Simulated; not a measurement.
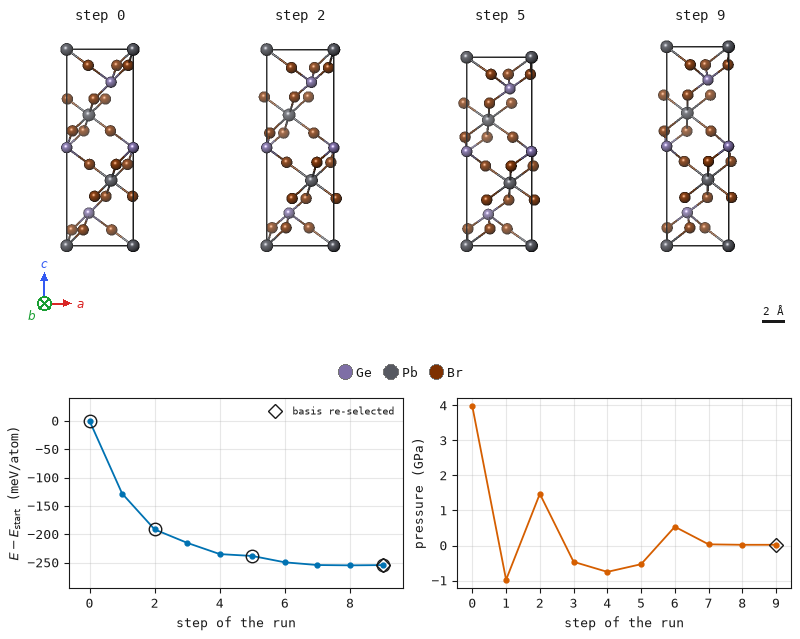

Frames of a relaxation of solid GePbBr₆ (built on the MgTiF6-148 type type), marked on the history of the run. Style: ball-and-stick. Shown: the conventional cell (3 times the calculation's cell), along the b axis. Lengths and directions refer to the drawn axes.

All numbers below come from DFT, PBEsol, plane waves, PAW.

The input:
```yaml
crystal:
  lattice:
    - [3.59166401, 2.07364818, 6.12019311]
    - [-3.59166401, 2.07364818, 6.12019311]
    - [0.0, -4.14729637, 6.12019311]
  atoms:
    - { symbol: Ge, position: [0.5, 0.5, 0.5] }
    - { symbol: Pb, position: [0.0, 0.0, 0.0] }
    - { symbol: Br, position: [0.67161765, 0.84245558, 0.24224433] }
    - { symbol: Br, position: [0.84245558, 0.24224433, 0.67161765] }
    - { symbol: Br, position: [0.75775567, 0.32838235, 0.15754442] }
    - { symbol: Br, position: [0.15754442, 0.75775567, 0.32838235] }
    - { symbol: Br, position: [0.32838235, 0.15754442, 0.75775567] }
    - { symbol: Br, position: [0.24224433, 0.67161765, 0.84245558] }
kpoints:
  mp_grid: { grid: [4, 4, 4] }
hamiltonian:
  xc: pbesol
scf:
  occupations: { method: fermi_dirac, width: 0.03 }
relax:
  f_tol: 0.01
  cell: {}
  max_steps: 120
output:
  write_density: true
  write_potential: true
  elf: true
  volumetric_format: npy
```

Launched with:
```bash
dft run input.yaml --threads 4 --pin off --max-ram 4608MiB --backend cpu --events-out ev --progress --plain --runs-dir out
```

Q: What happens along the run?

A: The largest moves relative to the cell, 0.75 Å, are those of Br3, Br4, Br5, Br6, Br7 and Br8. Br3 goes roughly along [−2 −1 0]. Pb and Ge stay in place. The drawn cell changes as follows: a = b 7.183 → 6.679 Å (−7.0 %), c 18.361 → 18.611 Å (+1.4 %); the volume changes by −12.4 %. Some distances before and after: Pb2–Br3 2.579 → 3.034 Å, Ge1–Br3 2.719 → 2.495 Å. Bond angles that change, for instance: Ge1–Br7–Pb2 153.2° → 126.8°, Br3–Pb2–Br5 90.1° → 87.9°, Br3–Pb2–Br4 89.9° → 92.1°. The space group stays R-3 (No. 148). Over 8 accepted moves (9 points after the start) the energy falls by 254 meV per atom. The largest force component goes from 1.2 to 0.0031 eV/Å. The pressure goes from 3.97 to 0.02 GPa. The SCF was repeated once at an unchanged geometry on a basis and grid sized afresh for the cell, which shifted the energy by 0.5 meV per atom at most. Cost: 35 s on 4 threads of Arm Neoverse V1 (shared host), peak memory 0.76 GiB. Energy changes below include the shifts from bases selected anew. From step 0 to 2: Br atoms move most (0.37 Å), volume +1.8 %, energy −192 meV per atom. From step 2 to 5: Br atoms move most (0.47 Å), volume −10.4 %, energy −46.8 meV per atom. From step 5 to 9: Br atoms move most (0.09 Å), volume −3.9 %, energy −16.1 meV per atom.
